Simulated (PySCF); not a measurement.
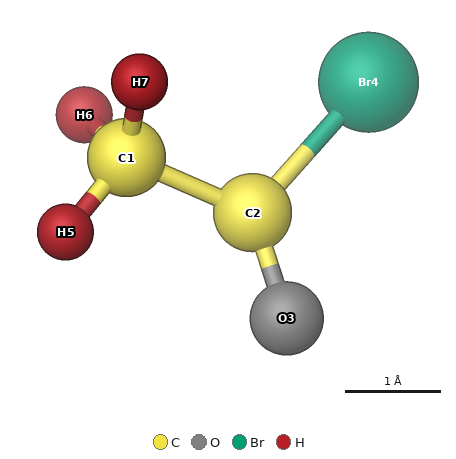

*The structure as given in the input (ball-and-stick view, seen at a tilt; atoms are numbered from 1 in the order of the input).*

Bond lengths as drawn: Br–C 1.98 Å, C–C 1.49 Å, C–H 1.09 Å and C–O 1.18 Å.

**Single-point calculation of C2H3BrO**

- system: C2H3BrO (acetyl bromide), SMILES CC(=O)Br
- method: B3LYP/6-31G*, RKS (PySCF 2.14.0)

The geometry comes from this level: PBE0-D4/def2-TZVP.

Input (input.py):
```python
# acetyl bromide
from pyscf import gto, dft

mol = gto.M(
    atom=[
    ('C', (0.317220, 0.588950, 0.223620)),
    ('C', (-0.346220, -0.731400, 0.032370)),
    ('O', (-0.609500, -1.539260, 0.844740)),
    ('Br', (-0.791980, -1.052340, -1.866800)),
    ('H', (0.547050, 0.728270, 1.279450)),
    ('H', (-0.343270, 1.379670, -0.135480)),
    ('H', (1.226720, 0.626100, -0.377900)),
],
    basis='6-31g*',
    max_memory=1860,
    verbose=3,
)

calc0 = dft.RKS(mol)
calc0.xc = 'b3lyp'
calc0.grids.level = 5
calc0.conv_tol = 1e-10
calc0.kernel()
if not calc0.converged:
    calc0 = calc0.newton().run(calc0.mo_coeff, calc0.mo_occ)

e_final = calc0.e_tot
print('Final energy', e_final)
```

Run on 1 thread of Intel Xeon @ 2.70GHz, 189 GiB of memory available, shared host.

Run as:
```bash
OMP_NUM_THREADS=1 python input.py
```

Log:
```
converged SCF energy = -2727.11941882068
Final energy -2727.1194188206787
```

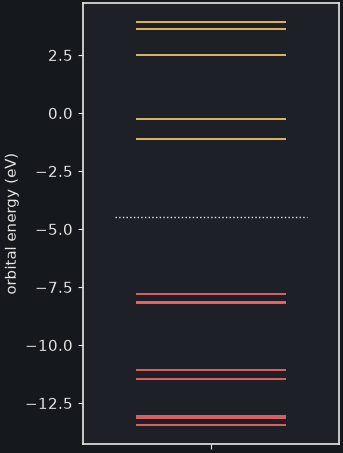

*Orbital energies near the frontier; the dotted line parts filled from empty levels, and levels within 0.02 eV of each other stand side by side.*

Highest filled −7.81 eV, lowest empty −1.12 eV, 6.69 eV apart.

Summary:

- outcome: converged
- total energy: −2727.119419 hartree
- basis functions: 80
- HOMO: −7.81 eV
- LUMO: −1.12 eV
- dipole moment: 2.84 D
- wall time: 20 s
- peak memory: 0.42 GiB
